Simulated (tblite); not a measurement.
# Run report: CH6BFSi, geometry relaxation (part 1 of 2)

- system: CH6BFSi, SMILES BC[SiH2]F
- method: GFN2-xTB geometry optimisation, gas phase (tblite 0.8.0)

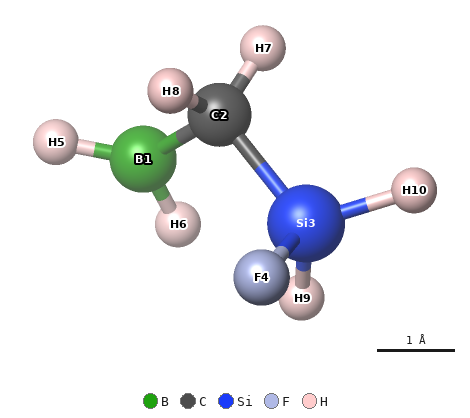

Fig. 1: The input geometry (ball-and-stick view, seen at an oblique angle; atoms are numbered from 1 in the order of the input). Bond lengths as drawn: B–C 1.61 Å, B–H 1.16 to 1.18 Å, C–H 1.11 to 1.12 Å, C–Si 1.86 Å, F–Si 1.69 Å and H–Si 1.48 Å.

**The input**
```
{"job": {"kind": "relax", "xc": "GFN2-xTB", "basis": "xTB"}, "charge": 0, "multiplicity": 1}
B      1.457100    -0.187700    -0.406300
C      0.327500     0.712100     0.297600
Si    -1.224600    -0.309000     0.193000
F     -2.116000     0.275500    -1.122200
H      2.248900     0.255400    -1.130800
H      1.288700    -1.355100    -0.327500
H      0.612100     0.915900     1.356500
H      0.276200     1.656400    -0.286700
H     -0.829400    -1.718600    -0.033400
H     -2.031600    -0.240100     1.437300
```

The first line tells a small driver script what to run in tblite; the rest is the geometry in Å.

Hardware: 1 CPU thread, shared host.

Run as:
```bash
OMP_NUM_THREADS=1 python <driver script> task.json out
```

**The program's output**
```
step      E/eV     max force
  0    -351.71271    1.773
  1    -351.83822    1.088
  2    -351.90527    0.838
  3    -351.93582    0.787
  4    -351.99383    0.508
  5    -352.01243    0.456
  6    -352.04767    0.644
  7    -352.07041    0.640
  8    -352.09191    0.365
  9    -352.10639    0.348
 10    -352.12326    0.397
 11    -352.14162    0.497
 12    -352.15892    0.456
 13    -352.16978    0.208
 14    -352.17489    0.182
 15    -352.18037    0.239
 16    -352.18790    0.344
 17    -352.19335    0.249
 18    -352.19612    0.145
 19    -352.19805    0.132
 20    -352.20059    0.181
 21    -352.20340    0.221
 22    -352.20549    0.148
 23    -352.20669    0.094
 24    -352.20778    0.134
 25    -352.20972    0.174
 26    -352.21286    0.247
 27    -352.21638    0.201
 28    -352.21918    0.185
 29    -352.22220    0.191
 30    -352.22592    0.299
 31    -352.23180    0.428
 32    -352.23981    0.486
 33    -352.24760    0.314
 34    -352.25329    0.253
 35    -352.25703    0.213
 36    -352.25990    0.164
 37    -352.26671    0.147
 38    -352.26906    0.140
 39    -352.27015    0.078
 40    -352.27061    0.080
 41    -352.27102    0.061
 42    -352.27234    0.078
 43    -352.27313    0.088
 44    -352.27393    0.067
 45    -352.27422    0.043
 46    -352.27436    0.041
 47    -352.27449    0.038
 48    -352.27472    0.040
 49    -352.27500    0.042
 50    -352.27528    0.049
 51    -352.27549    0.049
 52    -352.27565    0.040
 53    -352.27580    0.039
 54    -352.27598    0.040
 55    -352.27619    0.053
 56    -352.27643    0.063
 57    -352.27675    0.068
 58    -352.27727    0.075
 59    -352.27812    0.101
 60    -352.27929    0.110
 61    -352.28048    0.087
 62    -352.28141    0.094
 63    -352.28226    0.094
 64    -352.28346    0.121
 65    -352.28519    0.171
 66    -352.28745    0.188
 67    -352.28727    0.278
 68    -352.29065    0.100
 69    -352.29152    0.056
 70    -352.29232    0.064
 71    -352.29259    0.055
 72    -352.29310    0.048
 73    -352.29323    0.037
 74    -352.29334    0.034
 75    -352.29348    0.035
 76    -352.29376    0.043
 77    -352.29397    0.040
 78    -352.29411    0.027
 79    -352.29417    0.021
 80    -352.29420    0.013
 81    -352.29423    0.012
 82    -352.29426    0.011
 83    -352.29430    0.014
 84    -352.29432    0.010
 85    -352.29433    0.004
```

**Trajectory as extended XYZ (Å, eV, eV/Å), 46 of the 86 frames kept, from step=0 to step=85**
```
10
Properties=species:S:1:pos:R:3:forces:R:3 step=0 energy=-351.71271
B     1.4571   -0.1877   -0.4063   -0.7130  -0.0230   0.2000
C     0.3275    0.7121    0.2976    1.5400   0.2730  -0.4830
Si   -1.2246   -0.3090    0.1930   -1.5470  -0.0900  -0.4640
F    -2.1160    0.2755   -1.1222    0.8610  -0.7010   1.3820
H     2.2489    0.2554   -1.1308    0.1540   0.0870  -0.0030
H     1.2887   -1.3551   -0.3275    0.7130   0.2660   0.0720
H     0.6121    0.9159    1.3565   -0.3210   0.0420  -0.8580
H     0.2762    1.6564   -0.2867   -0.1020  -0.3210   0.8140
H    -0.8294   -1.7186   -0.0334   -0.6180   0.3600  -0.1350
H    -2.0316   -0.2401    1.4373    0.0330   0.1060  -0.5240
10
Properties=species:S:1:pos:R:3:forces:R:3 step=2 energy=-351.90527
B     1.4397   -0.1859   -0.4061    0.2660  -0.0430  -0.3230
C     0.3663    0.7082    0.2797   -0.3960  -0.3210  -0.1760
Si   -1.2629   -0.3086    0.1822    0.6220  -0.0910   0.5540
F    -2.0880    0.2504   -1.0743   -0.1520  -0.0550  -0.0320
H     2.2514    0.2567   -1.1283   -0.0270   0.0030   0.0600
H     1.3179   -1.3472   -0.3231    0.5160  -0.0020   0.1450
H     0.6010    0.9183    1.3265   -0.0800   0.0030  -0.2250
H     0.2734    1.6513   -0.2578   -0.0040   0.1730   0.2970
H    -0.8567   -1.7038   -0.0396   -0.5430   0.1760  -0.1430
H    -2.0331   -0.2348    1.4181   -0.2030   0.1570  -0.1560
10
Properties=species:S:1:pos:R:3:forces:R:3 step=4 energy=-351.99383
B     1.4479   -0.1889   -0.4291    0.1380  -0.0250  -0.0180
C     0.3637    0.6856    0.2549   -0.1120   0.1590   0.0210
Si   -1.2434   -0.3126    0.2141    0.0760   0.1760  -0.0410
F    -2.0819    0.2292   -1.0446   -0.1780   0.0150  -0.0760
H     2.2547    0.2604   -1.1255    0.2210   0.1710  -0.2300
H     1.3802   -1.3442   -0.3079    0.3540  -0.1690   0.1370
H     0.5888    0.9179    1.2908    0.1430  -0.1860   0.1790
H     0.2699    1.6612   -0.2165   -0.0870   0.1020  -0.1000
H    -0.9177   -1.6864   -0.0561   -0.2250  -0.4310  -0.1480
H    -2.0535   -0.2175    1.3974   -0.3290   0.1880   0.2740
10
Properties=species:S:1:pos:R:3:forces:R:3 step=6 energy=-352.04767
B     1.4643   -0.1916   -0.4483    0.0960   0.0830   0.1150
C     0.3607    0.6803    0.2367    0.3500   0.2060   0.1170
Si   -1.2310   -0.3079    0.2363   -0.5660  -0.2530  -0.1740
F    -2.0895    0.2127   -1.0243   -0.1370   0.0680  -0.0510
H     2.2731    0.2760   -1.1404    0.0750   0.0980  -0.1690
H     1.4587   -1.3525   -0.2848    0.2050   0.0820   0.1010
H     0.5907    0.9022    1.2751    0.2410  -0.2590   0.2250
H     0.2601    1.6763   -0.1916   -0.0900  -0.0140  -0.2630
H    -0.9855   -1.7022   -0.0799   -0.1230  -0.1620   0.0110
H    -2.0928   -0.1887    1.3986   -0.0520   0.1520   0.0880
10
Properties=species:S:1:pos:R:3:forces:R:3 step=8 energy=-352.09191
B     1.4881   -0.1877   -0.4573    0.0930   0.1660   0.1240
C     0.3702    0.6846    0.2310    0.0660  -0.1970   0.0900
Si   -1.2475   -0.3166    0.2442   -0.2740  -0.1730  -0.1210
F    -2.1086    0.2062   -1.0161   -0.1070   0.0900  -0.0360
H     2.2922    0.2950   -1.1640   -0.1400  -0.0320  -0.0190
H     1.5356   -1.3533   -0.2588    0.0860   0.3490   0.0610
H     0.6098    0.8715    1.2798    0.1760  -0.1850   0.0180
H     0.2467    1.6879   -0.1907   -0.0070  -0.2360  -0.1100
H    -1.0482   -1.7281   -0.0982   -0.0770   0.1410   0.1390
H    -2.1292   -0.1547    1.4076    0.1820   0.0760  -0.1460
10
Properties=species:S:1:pos:R:3:forces:R:3 step=9 energy=-352.10639
B     1.4979   -0.1824   -0.4558    0.0610   0.1580   0.0960
C     0.3741    0.6828    0.2331   -0.1120  -0.2860   0.0340
Si   -1.2601   -0.3229    0.2417   -0.0120  -0.0060  -0.0670
F    -2.1183    0.2079   -1.0167   -0.0960   0.0850  -0.0340
H     2.2951    0.3003   -1.1726   -0.1640  -0.0330   0.0090
H     1.5586   -1.3457   -0.2498    0.0710   0.3340   0.0670
H     0.6214    0.8569    1.2846    0.1050  -0.1340  -0.0760
H     0.2423    1.6856   -0.1962    0.0220  -0.3180   0.0130
H    -1.0664   -1.7349   -0.0998   -0.0700   0.1470   0.1370
H    -2.1358   -0.1428    1.4090    0.1950   0.0530  -0.1770
10
Properties=species:S:1:pos:R:3:forces:R:3 step=11 energy=-352.14162
B     1.5258   -0.1605   -0.4489   -0.0230  -0.0030  -0.0110
C     0.3771    0.6595    0.2358   -0.3120  -0.2460  -0.0500
Si   -1.2884   -0.3353    0.2341    0.3940   0.3010  -0.0310
F    -2.1475    0.2143   -1.0154   -0.0490   0.0780  -0.0360
H     2.2940    0.3148   -1.1951   -0.1160   0.0820  -0.0120
H     1.6320   -1.3073   -0.2192    0.0620   0.0990   0.1140
H     0.6542    0.8108    1.2861   -0.0780  -0.0500  -0.1520
H     0.2317    1.6588   -0.2012    0.0170  -0.2990   0.1790
H    -1.1258   -1.7442   -0.0985   -0.0180   0.0090   0.0870
H    -2.1443   -0.1062    1.3998    0.1230   0.0300  -0.0880
10
Properties=species:S:1:pos:R:3:forces:R:3 step=13 energy=-352.16978
B     1.5528   -0.1411   -0.4480   -0.0490  -0.1640  -0.0880
C     0.3690    0.6189    0.2297   -0.0300  -0.0500  -0.0380
Si   -1.2970   -0.3337    0.2290    0.1410   0.1190  -0.0970
F    -2.1766    0.2202   -1.0069    0.0340   0.0940  -0.0460
H     2.2873    0.3379   -1.2196   -0.0830   0.1710  -0.0460
H     1.7276   -1.2629   -0.1760    0.0660  -0.1010   0.1340
H     0.6789    0.7592    1.2703   -0.1640  -0.0560  -0.0090
H     0.2192    1.6173   -0.1861   -0.0600  -0.0170   0.0660
H    -1.2024   -1.7491   -0.0953    0.0610  -0.0280   0.0800
H    -2.1499   -0.0620    1.3805    0.0850   0.0330   0.0440
10
Properties=species:S:1:pos:R:3:forces:R:3 step=15 energy=-352.18037
B     1.5594   -0.1437   -0.4537   -0.0120  -0.0880  -0.0800
C     0.3655    0.5986    0.2240    0.1840   0.0710  -0.0330
Si   -1.2931   -0.3271    0.2211   -0.2010  -0.1190  -0.0490
F    -2.1844    0.2289   -1.0061    0.0690   0.0900  -0.0550
H     2.2770    0.3572   -1.2307   -0.1090   0.0880  -0.0240
H     1.7685   -1.2509   -0.1506    0.0710  -0.1080   0.0850
H     0.6765    0.7357    1.2623   -0.1330  -0.0830   0.0860
H     0.2109    1.5991   -0.1749   -0.0500   0.1080  -0.0360
H    -1.2275   -1.7498   -0.0876    0.0790   0.0080   0.0680
H    -2.1438   -0.0432    1.3737    0.1020   0.0320   0.0370
10
Properties=species:S:1:pos:R:3:forces:R:3 step=17 energy=-352.19335
B     1.5622   -0.1562   -0.4643    0.0200   0.0600   0.0300
C     0.3697    0.5825    0.2181    0.0640   0.0680  -0.0040
Si   -1.2975   -0.3231    0.2040   -0.1980  -0.1420   0.0520
F    -2.1861    0.2508   -1.0162    0.0860   0.0340  -0.0350
H     2.2529    0.3847   -1.2434   -0.1040  -0.0990  -0.0170
H     1.8038   -1.2489   -0.1190    0.0700   0.0140  -0.0390
H     0.6592    0.7062    1.2642   -0.0820  -0.0760   0.0550
H     0.1996    1.5854   -0.1690    0.0490   0.1140  -0.0470
H    -1.2330   -1.7514   -0.0692    0.0400  -0.0050  -0.0010
H    -2.1221   -0.0255    1.3723    0.0560   0.0330   0.0070
10
Properties=species:S:1:pos:R:3:forces:R:3 step=19 energy=-352.19805
B     1.5623   -0.1580   -0.4644   -0.0260   0.0440   0.0850
C     0.3716    0.5830    0.2177   -0.1110   0.0020   0.0080
Si   -1.3060   -0.3269    0.1995    0.0630   0.0180   0.0240
F    -2.1812    0.2606   -1.0237    0.0720  -0.0070  -0.0080
H     2.2400    0.3872   -1.2484   -0.0520  -0.1050  -0.0610
H     1.8118   -1.2496   -0.1136    0.0570   0.0670  -0.0570
H     0.6484    0.6949    1.2699   -0.0760  -0.0340  -0.0130
H     0.1998    1.5879   -0.1719    0.0760   0.0180   0.0280
H    -1.2262   -1.7539   -0.0629    0.0040  -0.0350  -0.0280
H    -2.1116   -0.0205    1.3751   -0.0080   0.0320   0.0240
10
Properties=species:S:1:pos:R:3:forces:R:3 step=21 energy=-352.20340
B     1.5636   -0.1537   -0.4579   -0.0380  -0.0230   0.0190
C     0.3661    0.5802    0.2161   -0.0890  -0.0320   0.0360
Si   -1.3140   -0.3323    0.1981    0.1910   0.1080  -0.0300
F    -2.1710    0.2699   -1.0299    0.0300  -0.0360  -0.0080
H     2.2201    0.3821   -1.2628   -0.0130  -0.0500  -0.0870
H     1.8412   -1.2393   -0.1076    0.0100   0.0790  -0.0110
H     0.6308    0.6729    1.2728   -0.0530   0.0280  -0.0010
H     0.2054    1.5905   -0.1694    0.0360  -0.0610   0.0790
H    -1.2304   -1.7599   -0.0597   -0.0190  -0.0240  -0.0260
H    -2.1030   -0.0058    1.3776   -0.0540   0.0100   0.0280
10
Properties=species:S:1:pos:R:3:forces:R:3 step=23 energy=-352.20669
B     1.5643   -0.1512   -0.4548   -0.0040  -0.0160  -0.0630
C     0.3606    0.5733    0.2153    0.0760   0.0000   0.0560
Si   -1.3125   -0.3322    0.1965    0.0280   0.0220  -0.0130
F    -2.1627    0.2742   -1.0329    0.0020  -0.0340  -0.0320
H     2.2034    0.3777   -1.2788   -0.0230  -0.0250  -0.0770
H     1.8710   -1.2251   -0.0997   -0.0180   0.0330   0.0330
H     0.6155    0.6557    1.2729   -0.0020   0.0440   0.0810
H     0.2097    1.5872   -0.1602   -0.0110  -0.0290   0.0440
H    -1.2413   -1.7632   -0.0585   -0.0160   0.0210  -0.0110
H    -2.0993    0.0083    1.3775   -0.0320  -0.0170  -0.0180
10
Properties=species:S:1:pos:R:3:forces:R:3 step=25 energy=-352.20972
B     1.5649   -0.1503   -0.4588    0.0260   0.0210  -0.0570
C     0.3632    0.5668    0.2203    0.1390   0.0370   0.0660
Si   -1.3076   -0.3293    0.1943   -0.1520  -0.0820   0.0240
F    -2.1568    0.2735   -1.0376    0.0070  -0.0210  -0.0380
H     2.1886    0.3721   -1.2997   -0.0550  -0.0220  -0.0680
H     1.8946   -1.2100   -0.0893   -0.0120  -0.0300   0.0450
H     0.6044    0.6464    1.2802    0.0530   0.0230   0.1050
H     0.2118    1.5808   -0.1475   -0.0240   0.0500  -0.0020
H    -1.2537   -1.7635   -0.0591    0.0010   0.0590   0.0020
H    -2.1006    0.0183    1.3748    0.0170  -0.0340  -0.0790
10
Properties=species:S:1:pos:R:3:forces:R:3 step=26 energy=-352.21286
B     1.5658   -0.1489   -0.4638    0.0440   0.0370  -0.0210
C     0.3688    0.5615    0.2291    0.1130   0.0530   0.0630
Si   -1.3051   -0.3274    0.1916   -0.2140  -0.1180   0.0370
F    -2.1493    0.2723   -1.0454    0.0150  -0.0130  -0.0320
H     2.1699    0.3638   -1.3263   -0.0940  -0.0250  -0.0500
H     1.9184   -1.1936   -0.0776   -0.0010  -0.0700   0.0450
H     0.5930    0.6371    1.2931    0.1050   0.0050   0.0820
H     0.2143    1.5754   -0.1342   -0.0280   0.1010  -0.0150
H    -1.2653   -1.7633   -0.0599    0.0150   0.0720   0.0100
H    -2.1016    0.0278    1.3708    0.0420  -0.0440  -0.1190
10
Properties=species:S:1:pos:R:3:forces:R:3 step=28 energy=-352.21918
B     1.5671   -0.1440   -0.4715    0.0150   0.0250   0.0720
C     0.3820    0.5565    0.2536   -0.0410   0.0470  -0.0040
Si   -1.3054   -0.3267    0.1863   -0.0500  -0.0290   0.0000
F    -2.1301    0.2689   -1.0660    0.0210  -0.0020  -0.0130
H     2.1241    0.3395   -1.3844   -0.1650  -0.0220   0.0150
H     1.9583   -1.1629   -0.0564    0.0310  -0.1020   0.0330
H     0.5739    0.6219    1.3265    0.1810  -0.0110  -0.0350
H     0.2211    1.5704   -0.1084   -0.0310   0.1100   0.0310
H    -1.2802   -1.7605   -0.0613    0.0300   0.0170   0.0070
H    -2.1019    0.0415    1.3590    0.0090  -0.0330  -0.1050
10
Properties=species:S:1:pos:R:3:forces:R:3 step=30 energy=-352.22592
B     1.5653   -0.1401   -0.4681   -0.0860  -0.0470   0.1020
C     0.3879    0.5635    0.2716   -0.1100   0.0160  -0.0580
Si   -1.3077   -0.3281    0.1830    0.2560   0.1260  -0.0880
F    -2.1143    0.2644   -1.0817    0.0120   0.0040  -0.0090
H     2.0839    0.3171   -1.4154   -0.1440   0.0070   0.0280
H     1.9670   -1.1560   -0.0486    0.0300  -0.0370   0.0290
H     0.5790    0.6213    1.3473    0.1350  -0.0010  -0.1240
H     0.2249    1.5799   -0.0929   -0.0200   0.0060   0.1010
H    -1.2751   -1.7565   -0.0625    0.0310  -0.0920  -0.0140
H    -2.1020    0.0391    1.3449   -0.1060   0.0180   0.0320
10
Properties=species:S:1:pos:R:3:forces:R:3 step=32 energy=-352.23981
B     1.5455   -0.1421   -0.4535   -0.2240  -0.0160  -0.0750
C     0.3971    0.5909    0.3090   -0.0140  -0.0310  -0.0940
Si   -1.2891   -0.3221    0.1707    0.4260   0.1990  -0.1240
F    -2.0673    0.2514   -1.1190    0.0110   0.0260  -0.0060
H     1.9724    0.2589   -1.4714   -0.0830   0.0190   0.0990
H     1.9592   -1.1566   -0.0390    0.0330   0.0430   0.0780
H     0.6022    0.6382    1.3822    0.0150  -0.0140  -0.1200
H     0.2337    1.6140   -0.0467    0.0180  -0.1250   0.1030
H    -1.2374   -1.7465   -0.0657    0.0510  -0.1990  -0.0470
H    -2.1074    0.0187    1.3109   -0.2320   0.0990   0.1840
10
Properties=species:S:1:pos:R:3:forces:R:3 step=34 energy=-352.25329
B     1.5182   -0.1517   -0.4533   -0.1160  -0.1280   0.0070
C     0.4064    0.6073    0.3268    0.1300   0.0250   0.0440
Si   -1.2546   -0.3087    0.1562   -0.0980  -0.0950   0.0970
F    -2.0254    0.2458   -1.1459    0.0310   0.0420  -0.0130
H     1.8719    0.2202   -1.5030    0.0240   0.0100  -0.0330
H     1.9630   -1.1568   -0.0219   -0.0610   0.2450  -0.0100
H     0.6142    0.6467    1.3957    0.0120  -0.0750   0.0330
H     0.2387    1.6361    0.0014    0.0560  -0.0610  -0.0650
H    -1.2064   -1.7445   -0.0671    0.0730  -0.0280  -0.0310
H    -2.1172    0.0103    1.2885   -0.0510   0.0670  -0.0290
10
Properties=species:S:1:pos:R:3:forces:R:3 step=36 energy=-352.25990
B     1.5086   -0.1513   -0.4563   -0.0340  -0.0130  -0.1490
C     0.4134    0.6043    0.3419    0.0220  -0.0140   0.0100
Si   -1.2502   -0.3077    0.1509   -0.1180  -0.0760   0.0660
F    -2.0047    0.2488   -1.1622    0.0530   0.0110   0.0430
H     1.8260    0.1983   -1.5342   -0.0510  -0.0330   0.1520
H     1.9853   -1.1265   -0.0094    0.0050   0.0900   0.0090
H     0.6019    0.6317    1.4139    0.0840  -0.0620   0.0260
H     0.2480    1.6310    0.0194    0.0170   0.0420  -0.0600
H    -1.2031   -1.7459   -0.0664    0.0620   0.0040  -0.0280
H    -2.1163    0.0220    1.2799   -0.0400   0.0510  -0.0700
10
Properties=species:S:1:pos:R:3:forces:R:3 step=38 energy=-352.26906
B     1.4886   -0.1506   -0.4637    0.0390  -0.0530  -0.0060
C     0.4209    0.6026    0.3620   -0.1320  -0.0480  -0.0030
Si   -1.2485   -0.3125    0.1491    0.0210   0.0260   0.0360
F    -1.9704    0.2504   -1.1794    0.0390  -0.0050   0.0310
H     1.7379    0.1601   -1.5626   -0.0050   0.0120  -0.0170
H     2.0273   -1.0742    0.0138    0.0320  -0.0160  -0.0260
H     0.6239    0.6014    1.4316    0.0350   0.0120   0.0100
H     0.2601    1.6336    0.0480   -0.0330  -0.0010   0.0100
H    -1.1967   -1.7525   -0.0733    0.0430   0.0620   0.0090
H    -2.1342    0.0465    1.2519   -0.0400   0.0120  -0.0440
10
Properties=species:S:1:pos:R:3:forces:R:3 step=40 energy=-352.27061
B     1.4792   -0.1541   -0.4650   -0.0160   0.0110   0.0400
C     0.4199    0.6049    0.3704    0.0070  -0.0180   0.0180
Si   -1.2428   -0.3117    0.1508   -0.0050   0.0230   0.0200
F    -1.9522    0.2467   -1.1848    0.0170   0.0160  -0.0140
H     1.6983    0.1416   -1.5717    0.0220   0.0190  -0.0740
H     2.0349   -1.0624    0.0184    0.0450  -0.0480  -0.0240
H     0.6407    0.5997    1.4370   -0.0190   0.0080   0.0040
H     0.2624    1.6399    0.0641   -0.0390  -0.0500  -0.0020
H    -1.1859   -1.7491   -0.0769    0.0450   0.0230   0.0220
H    -2.1458    0.0490    1.2352   -0.0570   0.0170   0.0090
10
Properties=species:S:1:pos:R:3:forces:R:3 step=42 energy=-352.27234
B     1.4823   -0.1544   -0.4664    0.0090   0.0050  -0.0120
C     0.4175    0.5971    0.3723    0.0770  -0.0050   0.0090
Si   -1.2458   -0.3093    0.1544   -0.0510   0.0030  -0.0080
F    -1.9479    0.2492   -1.1851    0.0100   0.0170  -0.0160
H     1.6964    0.1423   -1.5794   -0.0060  -0.0100   0.0520
H     2.0511   -1.0581    0.0170    0.0080   0.0050  -0.0520
H     0.6367    0.5945    1.4392    0.0040  -0.0030   0.0020
H     0.2574    1.6309    0.0664   -0.0280  -0.0090  -0.0130
H    -1.1858   -1.7446   -0.0739    0.0330  -0.0180   0.0250
H    -2.1531    0.0571    1.2329   -0.0560   0.0150   0.0130
10
Properties=species:S:1:pos:R:3:forces:R:3 step=43 energy=-352.27313
B     1.4834   -0.1551   -0.4670    0.0110   0.0140  -0.0300
C     0.4165    0.5927    0.3737    0.0880   0.0020  -0.0010
Si   -1.2487   -0.3079    0.1574   -0.0530  -0.0040  -0.0160
F    -1.9450    0.2511   -1.1850    0.0050   0.0140  -0.0140
H     1.6961    0.1426   -1.5813   -0.0180  -0.0120   0.0800
H     2.0589   -1.0560    0.0139    0.0020   0.0070  -0.0460
H     0.6371    0.5919    1.4403    0.0070  -0.0030   0.0000
H     0.2536    1.6254    0.0660   -0.0140   0.0050  -0.0070
H    -1.1826   -1.7422   -0.0719    0.0180  -0.0310   0.0280
H    -2.1604    0.0620    1.2316   -0.0450   0.0090   0.0060
```

The GFN2-xTB geometry optimisation behind this (10 atoms in its input) needed 0.29 s on one thread of Arm Neoverse V1, with a peak memory of 0.18 GiB. The machine was shared with other jobs, which can slow a run.
